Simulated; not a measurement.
SiH₄SF₂: several calculations on one system

Part 1: Relaxation

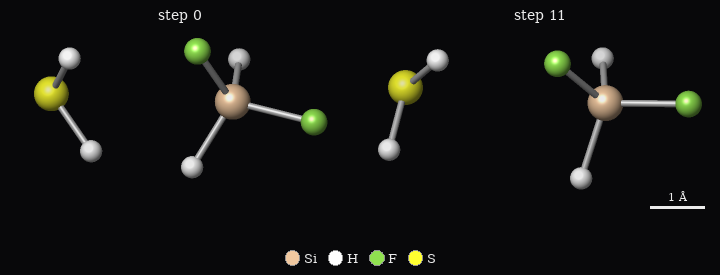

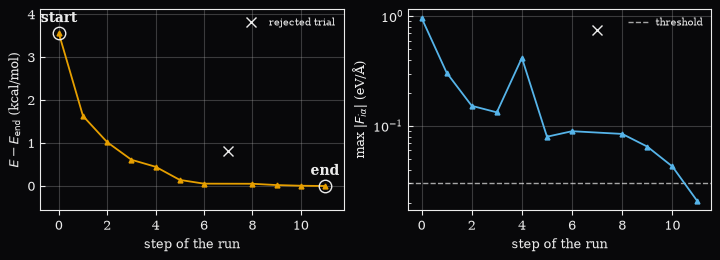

First and last geometry of a relaxation of SiH4SF2, with the history of the run. The picture is a ball-and-stick view, seen at a tilt.

The run was meant to prepare an end point of a later path (reaction) calculation, from a guessed geometry; whether the relaxed structure still is that end point isn't judged here.

Theory: RKS BLYP/cc-pVDZ. Settings: no spin polarisation; force threshold 0.03 eV/Å; at most 50 steps.

What do the curves and the structures tell?

Answer. It converged. The energy falls by 3.56 kcal/mol in 10 accepted moves (11 points after the start). Largest force component: 0.97 eV/Å at the start, 0.021 eV/Å at the end. The line search rejected the trial step at point 7 of the run, counted from 0. An H atom moves most after the best rigid fit: 1.18 Å. By element the largest moves are H 1.18 Å, F 0.44 Å, Si 0.24 Å, S 0.19 Å. Among the contacts that change: H–Si 1.449 → 1.492 Å, H–S 1.365 → 1.370 Å.

Part 2: Relaxation

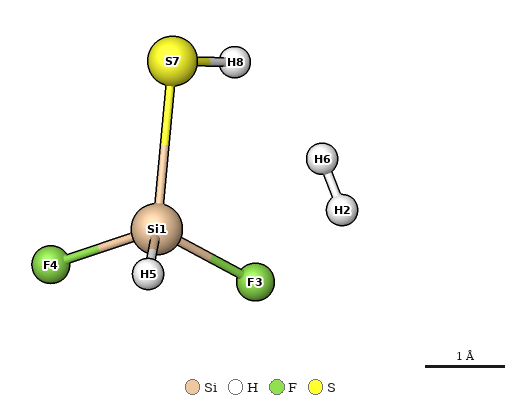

This is the input geometry for a relaxation of SiH4SF2. Style: ball-and-stick. Shown at a tilt.

The run was meant to prepare an end point of a later path (reaction) calculation, from a guessed geometry; whether the relaxed structure still is that end point isn't judged here.

Theory: RKS BLYP/cc-pVDZ.

The input:
```yaml
crystal:
  periodic: [false, false, false]
  atoms:
    - { symbol: Si, position_ang: [-0.183704, 0.822334, -0.069568] }
    - { symbol: H, position_ang: [-1.032512, -1.767051, -0.223263] }
    - { symbol: F, position_ang: [-0.092661, 0.216359, -1.604957] }
    - { symbol: F, position_ang: [0.133304, 2.439026, -0.219251] }
    - { symbol: H, position_ang: [-1.560595, 0.697292, 0.471441] }
    - { symbol: H, position_ang: [-0.618966, -1.799912, 0.349519] }
    - { symbol: S, position_ang: [1.291052, -0.132608, 1.188036] }
    - { symbol: H, position_ang: [2.064081, -0.475439, 0.108043] }
basis:
  gaussian: { orbitals: cc-pVDZ }
hamiltonian:
  xc: blyp
relax:
  f_tol: 0.03
  max_steps: 50
```

Run as
```bash
dft run input.yaml --threads 2 --pin off --max-ram 3072MiB --backend cpu --events-out ev --progress --plain --runs-dir out
```

Q: Predict the outcome.

A: The energy falls by 0.301 eV in 26 accepted moves (28 points after the start). Largest force component: 2 eV/Å at the start, 0.019 eV/Å at the end. The line search rejected the trial steps at points 10, 13 of the run, counted from 0. The forces were under the threshold at step 16 (counted from 0), but the run went on from there. The largest move after the best rigid fit is that of H6, 2.15 Å. Largest moves by element: H 2.15 Å, F 1.32 Å, S 1.04 Å, Si 0.48 Å. Among the contacts that change: H2–H6 0.707 → 0.768 Å, Si1–S7 2.161 → 2.154 Å, Si1–H5 1.485 → 1.490 Å, Si1–F3 1.653 → 1.658 Å. Bond angles that change, for instance: F4–Si1–H5 107.0° → 109.9°, H5–Si1–S7 112.6° → 109.7°. Among other motions, groups turn about Si1–S7 by about 35°. Cost: 23 s on 2 threads of AMD EPYC 9R14 (Zen 4), with other jobs on the host, peak memory 0.14 GiB.

Step by step:

| step | E − E(0), eV | largest force component, eV/Å | note |
| --- | --- | --- | --- |
| 0 | 0.0000 | 2.0001 |  |
| 1 | -0.1590 | 0.1948 |  |
| 2 | -0.2040 | 0.1465 |  |
| 3 | -0.2231 | 0.0925 |  |
| 4 | -0.2329 | 0.1326 |  |
| 5 | -0.2390 | 0.1333 |  |
| 6 | -0.2429 | 0.3142 |  |
| 7 | -0.2483 | 0.2646 |  |
| 8 | -0.2582 | 0.1775 |  |
| 9 | -0.2640 | 0.2719 |  |
| 10 | -0.1536 | 1.7565 | rejected |
| 11 | -0.2719 | 0.1113 |  |
| 12 | -0.2773 | 0.0648 |  |
| 13 | -0.2761 | 0.5194 | rejected |
| 14 | -0.2804 | 0.0558 |  |
| 15 | -0.2822 | 0.2016 |  |
| 16 | -0.2883 | 0.0198 |  |
| 17 | -0.2911 | 0.1784 |  |
| 18 | -0.2935 | 0.1431 |  |
| 19 | -0.2958 | 0.0892 |  |
| 20 | -0.2975 | 0.0658 |  |
| 21 | -0.2979 | 0.1097 |  |
| 22 | -0.2988 | 0.0550 |  |
| 23 | -0.2993 | 0.0032 |  |
| 24 | -0.2998 | 0.0329 |  |
| 25 | -0.2998 | 0.0989 |  |
| 26 | -0.3001 | 0.0426 |  |
| 27 | -0.3003 | 0.0015 |  |
| 28 | -0.3006 | 0.0194 |  |

The structure at the end:

```xyz
8

Si   -0.0148    1.1458    0.2440
H    -1.3014   -2.5523   -0.8142
F    -0.5612   -0.2486   -0.4662
F     0.3402    2.1486   -1.0211
H    -1.0988    1.7409    1.0745
H    -1.5357   -3.2770   -0.9129
S     1.7184    0.7743    1.4682
H     2.4534    0.2683    0.4278
```

The end point in the same view:

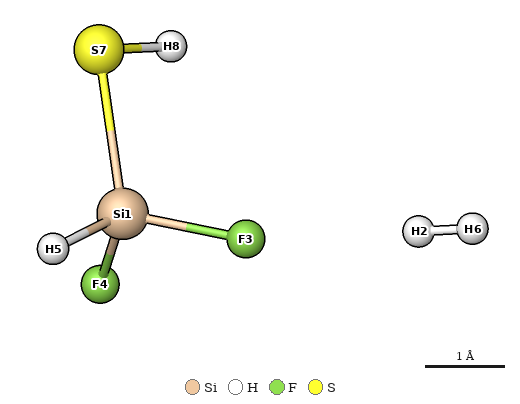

Limits of the set-up: the start holds two separate molecules, 2.6 Å apart at their closest, whose relative position is a soft coordinate and is computed without a dispersion correction.

Part 3: Path

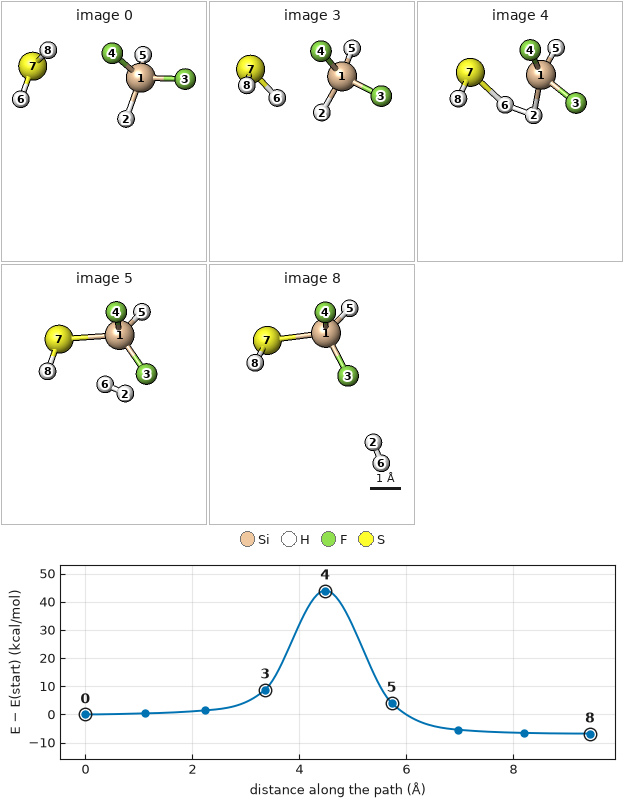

NEB run on SiH4SF2, made up at the start of SiH$_{2}$F$_{2}$ and H2S. Images are numbered from 0 (start) to 8 (end). Style: ball-and-stick. Shown at a tilt.

Method: RKS BLYP/cc-pVDZ. Settings: 7 movable images; climbing image; force threshold 0.05 eV/Å; iteration limit 60; starting path through a guess of the saddle point.

**Describe the mechanism and the energy profile.**

Breaking: H6–S7 (1.37 → 1.67 at the top → 5.72 Å), Si1–H2 (1.49 → 1.73 at the top → 4.06 Å). Forming: H2–H6 (3.65 → 1.03 at the top → 0.77 Å), Si1–S7 (3.84 → 2.50 at the top → 2.15 Å). Forward barrier 44.0 kcal/mol, backward barrier 50.8 kcal/mol, with image 4 at the top; the reaction energy is −6.8 kcal/mol. The band converged in 31 iterations. The largest component of the band force went from 15 to 0.044 eV/Å. The climbing image converged on the top of the path. Its vibrational analysis gives one imaginary mode (1101i cm⁻¹), as a transition state must have.

Limits of the set-up: the start holds two separate molecules, 2.4 Å apart at their closest, whose relative position is a soft coordinate and is computed without a dispersion correction.

The run took 2.4 min on 2 threads of AMD EPYC 9R14 (Zen 4), with other jobs on the host, peak memory 0.14 GiB.
